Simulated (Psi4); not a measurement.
**A workflow on C2H5 (SMILES [CH2]C)**

Wanted: a structure relaxation (UHF-3c/MINIX), then vibrational wavenumbers, then a single-point energy (UCCSD(T)/def2-TZVP) of C2H5. 

Program for the calculation: Psi4 1.11.

### Step 1. Starting point

C2H5 has 7 atoms, charge 0, and is taken as a doublet. As SMILES, `[CH2]C`. Geometry: relaxed at GFN2-xTB. The run starts from this shape.

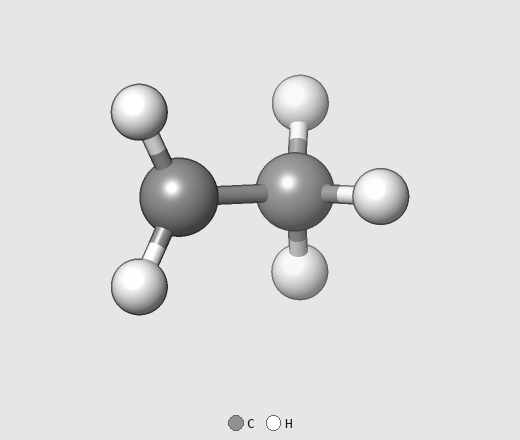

Viewed from a chosen angle; carbon grey, hydrogen white.

### Step 2. A geometry optimisation at UHF-3c/MINIX (density fitting) (run 1)

File c2h5.xyz:

```xyz
7
C2H5
C     -0.125610    -0.841030     0.088540
C      0.094360     0.600370    -0.103760
H     -1.119430    -1.242830     0.109160
H      0.692990    -1.489470     0.330600
H      1.075180     0.795660    -0.537040
H      0.058050     1.141370     0.852740
H     -0.675560     1.035940    -0.740230
```

File job.py:

```python
import psi4

psi4.set_memory('1600 MB')
psi4.set_num_threads(1)
psi4.set_output_file('psi4.out', False)

with open('c2h5.xyz') as f:
    atoms = ''.join(f.readlines()[2:])
m = psi4.geometry('0 2\n' + atoms + 'symmetry c1')

psi4.set_options({
    'reference': 'uks',
    'geom_maxiter': 60,
})

e_tot, wfn = psi4.optimize('hf-3c', molecule=m, return_wfn=True)
print(f'total energy {e_tot:.8f} hartree = {e_tot * 27.211386:.5f} eV')
print(m.to_string(dtype='xyz', units='Angstrom'))
```

Command:

```
python job.py
```

psi4.out:

```text
[...]
  Running in c1 symmetry.
[...]
  Nuclear repulsion =   37.277396640295215
[...]
  Multiplicity = 2
[...]
  Nalpha       = 9
  Nbeta        = 8
[...]
    Number of basis functions: 15
[...]
   @DF-UKS iter   1:   -78.07145120671794   -1.76139e+00   6.94026e-03 ADIIS/DIIS
[...]
   @DF-UKS iter   9:   -78.08915950527184   -1.42109e-14   4.31946e-09 DIIS
[...]
   @S^2 Observed:                7.621747547E-01
[...]
    Orbital Energies [Eh]
    ---------------------
    Alpha Occupied:
       1A    -11.148576     2A    -11.125712     3A     -1.020668
       4A     -0.838782     5A     -0.612856     6A     -0.580652
       7A     -0.525888     8A     -0.502840     9A     -0.362802
    Alpha Virtual:
      10A      0.596501    11A      0.642888    12A      0.708396
      13A      0.736361    14A      0.777130    15A      0.858167
    Beta Occupied:
       1A    -11.152792     2A    -11.090962     3A     -0.983412
[...]
  @DF-UKS Final Energy:   -78.08915950527184
   => Energetics <=
    Nuclear Repulsion Energy =             36.6475097417495448
    One-Electron Energy =                -176.5657927450624243
    Two-Electron Energy =                  61.8397615679962769
    Total Energy =                        -78.0891595052718372
  UHF NO Occupations:
  HONO-2 :    7  A 1.9987894
  HONO-1 :    8  A 1.9966142
[...]
 Multipole Moments:
 ------------------------------------------------------------------------------------
     Multipole            Electronic (a.u.)      Nuclear  (a.u.)        Total (a.u.)
 ------------------------------------------------------------------------------------
 L = 1.  Multiply by 2.5417464519 to convert [e a0] to [Debye]
 Dipole X            :         -0.0768739            0.0800646            0.0031908
 Dipole Y            :         -0.6069211            0.6649289            0.0580077
 Dipole Z            :         -0.0508253            0.0902468            0.0394215
 Magnitude           :                                                    0.0702078
[...]
  -Total Gradient:
     Atom            X                  Y                   Z
    ------   -----------------  -----------------  -----------------
       1       -0.000010864070    -0.000063292921     0.000018483619
       2       -0.000002827904    -0.000034667019    -0.000034053935
       3       -0.000017177607     0.000033088078    -0.000014661000
       4        0.000027348836     0.000028663104    -0.000001942753
       5        0.000017270489     0.000005642021     0.000001288779
       6        0.000002495716     0.000020697286     0.000029500330
       7       -0.000016245460     0.000009869451     0.000001384959
[...]
    Final optimized geometry and variables:
    Molecular point group: c1
    Full point group: C1
    Geometry (in Angstrom), charge = 0, multiplicity = 2:
    C           -0.116519922762    -0.779258520214     0.083486127444
    C            0.109347143404     0.719689296032    -0.091571101002
    H           -1.119237331264    -1.175714748273     0.138365124667
    H            0.703890864704    -1.424265173738     0.360148938586
    H            1.081831455270     0.916003097792    -0.532714459840
    H            0.069592670292     1.239676000845     0.864608457754
    H           -0.650672604012     1.153581370422    -0.734141666127
[...]
```

Standard output:

```text
Optimizer: Optimization complete!
total energy -78.08915951 hartree = -2124.91426 eV
7
0 2 C2H5
C                    -0.116519922762    -0.779258520214     0.083486127444
C                     0.109347143404     0.719689296032    -0.091571101002
H                    -1.119237331264    -1.175714748273     0.138365124667
H                     0.703890864704    -1.424265173738     0.360148938586
H                     1.081831455270     0.916003097792    -0.532714459840
H                     0.069592670292     1.239676000845     0.864608457754
H                    -0.650672604012     1.153581370422    -0.734141666127
```

Run time: 6.6 s. Hardware: 1 thread of Intel Xeon Platinum 8259CL at 2.50GHz (Skylake/Cascade Lake), shared host; peak memory 0.21 GiB.

Steps, from the record of the run:

| step | energy from the first frame kept (eV) | largest force (eV/Å) |
| --- | --- | --- |
| 0 | 0.0000 | 2.2864 |
| 1 | -0.0600 | 0.1881 |
| 2 | -0.0654 | 0.0240 |
| 3 | -0.0655 | 0.0134 |
| 4 | -0.0656 | 0.0034 |

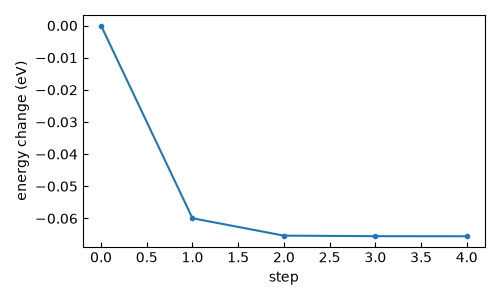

Energy along the run.

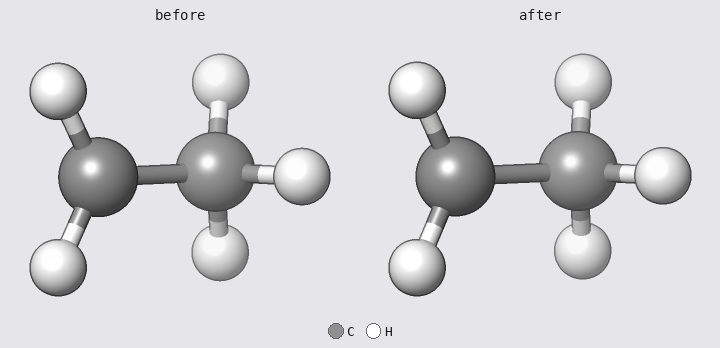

Before and after, at one scale.

After the run. Bond lengths: C1–C2 1.526 Å, C1–H3 1.080 Å, C1–H4 1.080 Å, C2–H5 1.086 Å, C2–H6 1.089 Å, C2–H7 1.086 Å. Angles: C1–C2–H5 110.9°, C1–C2–H6 111.3°, C1–C2–H7 110.9°, C2–C1–H3 120.3°, C2–C1–H4 120.2°, H5–C2–H6 107.6°, H5–C2–H7 108.3°, H6–C2–H7 107.7°, H3–C1–H4 118.3°.

### Step 3. Vibrational wavenumbers at UHF-3c/MINIX (density fitting) (run 2)

File calc.dat:

```
memory 1600 mb

molecule mol {
  0 2
  C     -0.128350    -0.870355     0.077725
  C      0.097517     0.628593    -0.097332
  H     -1.131067    -1.266811     0.132604
  H      0.692061    -1.515362     0.354388
  H      1.070002     0.824906    -0.538475
  H      0.057763     1.148579     0.858848
  H     -0.662502     1.062485    -0.739903
  units angstrom
}

set {
  reference                  uks
  t                          298.15
  rotational_symmetry_number 1
}

energy_value, wavefunction = frequencies('hf-3c', return_wfn=True)
```

Command:

```
psi4 -i calc.dat -o calc.out -n 1
```

calc.out (excerpt; [...] marks lines left out):

```text
[...]
  Running in c1 symmetry.
[...]
  Nuclear repulsion =   36.647508627484463
[...]
  Multiplicity = 2
[...]
  Nalpha       = 9
  Nbeta        = 8
[...]
    Number of basis functions: 15
[...]
   @DF-UKS iter   1:   -78.07496765234373   -1.83172e+00   6.73603e-03 ADIIS/DIIS
[...]
  -Total Gradient:
     Atom            X                  Y                   Z
    ------   -----------------  -----------------  -----------------
       1       -0.000011443413    -0.000063274228     0.000018446834
       2       -0.000003470425    -0.000034354133    -0.000034147160
       3       -0.000016782275     0.000033257560    -0.000014685188
       4        0.000027620363     0.000028412851    -0.000001852080
       5        0.000017546559     0.000005608260     0.000001190999
       6        0.000002579960     0.000020625155     0.000029598280
       7       -0.000016050768     0.000009724535     0.000001448316
[...]
   @DF-UKS iter  12:   -78.08915950526487   -6.82121e-13   5.79033e-09 DIIS
[...]
   @S^2 Observed:                7.621747526E-01
[...]
  @DF-UKS Final Energy:   -78.08915950526487
   => Energetics <=
    Nuclear Repulsion Energy =             36.6475086274844628
    One-Electron Energy =                -176.5657907478192215
    Two-Electron Energy =                  61.8397606829153972
    Total Energy =                        -78.0891595052648739
  UHF NO Occupations:
  HONO-2 :    7  A 1.9987894
  HONO-1 :    8  A 1.9966142
[...]
 Multipole Moments:
[...]
  ==> Harmonic Vibrational Analysis <==
[...]
  Freq [cm^-1]                 128.4232            419.5587            902.6804
[...]
  Freq [cm^-1]                1139.5259           1162.7792           1349.3031
[...]
  Freq [cm^-1]                1631.3738           1657.2248           1735.8824
[...]
  Freq [cm^-1]                1742.6175           3527.6178           3617.4516
[...]
  Freq [cm^-1]                3651.6890           3684.7114           3766.2804
[...]
  Total E_0, Enthalpy at 0 [K]                                                          -78.02054766 [Eh]
[...]
  Total H, Enthalpy at  298.15 [K]                                                      -78.01568613 [Eh]
[...]
  Total G, Gibbs energy at  298.15 [K]                                                  -78.04468071 [Eh]
[...]
```

The script printed:

```text
Warning: used thermodynamics relations inappropriate for low-frequency modes: ['128.4232' '419.5587']
```

Run time: 6.3 s. Hardware: 1 thread of Intel Xeon Platinum 8259CL at 2.50GHz (Skylake/Cascade Lake), shared host; peak memory 0.23 GiB.

### Step 4. The energy at UCCSD(T)/def2-TZVP (run 3)

File c2h5.py:

```python
import psi4

psi4.set_memory('1600 MB')
psi4.set_num_threads(1)
psi4.core.set_output_file('psi4.out', False)

geom = psi4.geometry("""
0 2
C     -0.128350    -0.870355     0.077725
C      0.097517     0.628593    -0.097332
H     -1.131067    -1.266811     0.132604
H      0.692061    -1.515362     0.354388
H      1.070002     0.824906    -0.538475
H      0.057763     1.148579     0.858848
H     -0.662502     1.062485    -0.739903
units angstrom
""")

options = {'basis': 'def2-TZVP', 'reference': 'uhf', 'scf_type': 'pk', 'num_frozen_docc': 2}
psi4.set_options(options)

energy_value, wavefunction = psi4.energy('ccsd(t)', molecule=geom, return_wfn=True)
print('E =', round(energy_value, 9))
for k, v in sorted(psi4.core.scalar_variables().items()):
    print(f'{k:45s} {v:18.10f}')
```

Command:

```
python c2h5.py
```

psi4.out:

```text
[...]
  Running in c1 symmetry.
[...]
  Nuclear repulsion =   36.647508627484463
[...]
  Multiplicity = 2
[...]
  Nalpha       = 9
  Nbeta        = 8
[...]
    Number of basis functions: 92
[...]
   @UHF iter   1:   -78.53980095326128   -6.83942e-01   3.85107e-03 DIIS/ADIIS
[...]
   @UHF iter  14:   -78.62816212174840   -2.43006e-12   4.43176e-09 DIIS
[...]
   @S^2 Observed:                7.632704213E-01
[...]
    Orbital Energies [Eh]
    ---------------------
    Alpha Occupied:
       1A    -11.230203     2A    -11.216893     3A     -1.021404
       4A     -0.843427     5A     -0.615654     6A     -0.577216
       7A     -0.531108     8A     -0.509261     9A     -0.354191
    Alpha Virtual:
      10A      0.151521    11A      0.185795    12A      0.211448
      13A      0.226718    14A      0.245159    15A      0.294434
      16A      0.316166    17A      0.347039    18A      0.355761
      19A      0.370793    20A      0.401152    21A      0.423104
      22A      0.540753    23A      0.584415    24A      0.610841
      25A      0.650226    26A      0.671745    27A      0.720431
[...]
  @UHF Final Energy:   -78.62816212174840
   => Energetics <=
    Nuclear Repulsion Energy =             36.6475086274844628
    One-Electron Energy =                -177.2733109208460291
    Two-Electron Energy =                  61.9976401716131775
    Total Energy =                        -78.6281621217484030
  UHF NO Occupations:
  HONO-2 :    7  A 1.9990563
  HONO-1 :    8  A 1.9959399
[...]
 Multipole Moments:
 ------------------------------------------------------------------------------------
     Multipole            Electronic (a.u.)      Nuclear  (a.u.)        Total (a.u.)
 ------------------------------------------------------------------------------------
 L = 1.  Multiply by 2.5417464519 to convert [e a0] to [Debye]
 Dipole X            :         -0.0756382            0.0800666            0.0044284
 Dipole Y            :         -0.5859296            0.6649276            0.0789980
 Dipole Z            :         -0.0378889            0.0902473            0.0523584
 Magnitude           :                                                    0.0948773
[...]
      * MP2 total energy                      =  -78.943897026438208
[...]
      * CCSD total energy                     =  -78.978123391631001
[...]
      * CCSD(T) total energy                     =  -78.989366705006034
```

Wall time 70 s (1 thread of Intel Xeon Platinum 8259CL at 2.50GHz (Skylake/Cascade Lake), shared host); peak memory 0.96 GiB.

### Step 5. Results

| quantity | value |
| --- | --- |
| run 1, UHF-3c/MINIX: total energy at the end | -78.08916 Eh |
| run 1, UHF-3c/MINIX: dipole moment | 0.18 D |
| run 1, UHF-3c/MINIX: HOMO energy (highest over α and β) | -9.87 eV |
| run 1, UHF-3c/MINIX: LUMO energy (lowest over α and β) | 6.66 eV |
| run 1, UHF-3c/MINIX: ⟨S²⟩ | 0.762 |
| run 2, UHF-3c/MINIX: lowest harmonic wavenumber | 128 cm⁻¹ |
| run 2, UHF-3c/MINIX: highest harmonic wavenumber | 3766 cm⁻¹ |
| run 2, UHF-3c/MINIX: zero-point energy | 180.1 kJ/mol |
| run 2, UHF-3c/MINIX: ideal-gas entropy at 298.15 K (symmetry number 1 as used) | 61.0 cal/(mol K) |
| run 3, UCCSD(T)/def2-TZVP: total energy | -78.98937 Eh |
| run 3, UCCSD(T)/def2-TZVP: HOMO energy (Hartree–Fock orbitals) (highest over α and β) | -9.64 eV |
| run 3, UCCSD(T)/def2-TZVP: LUMO energy (Hartree–Fock orbitals) (lowest over α and β) | 3.49 eV |
| run 3, UCCSD(T)/def2-TZVP: correlation energy (2 core orbitals frozen) | -361.2 mEh |
| run 3, UCCSD(T)/def2-TZVP: (T) correction | -11.24 mEh |
| run 3, UCCSD(T)/def2-TZVP: ⟨S²⟩ of the reference determinant | 0.763 |
| run 3, UCCSD(T)/def2-TZVP: T1 diagnostic | 0.015 |

What this shows: The optimisation (run 1, UHF-3c/MINIX) took 5 steps and changed the energy by -0.066 eV. All 15 modes (run 2, UHF-3c/MINIX) are real, so the shape is a minimum at this level. The triples (run 3, UCCSD(T)/def2-TZVP) make up 3.1 % of the correlation energy.
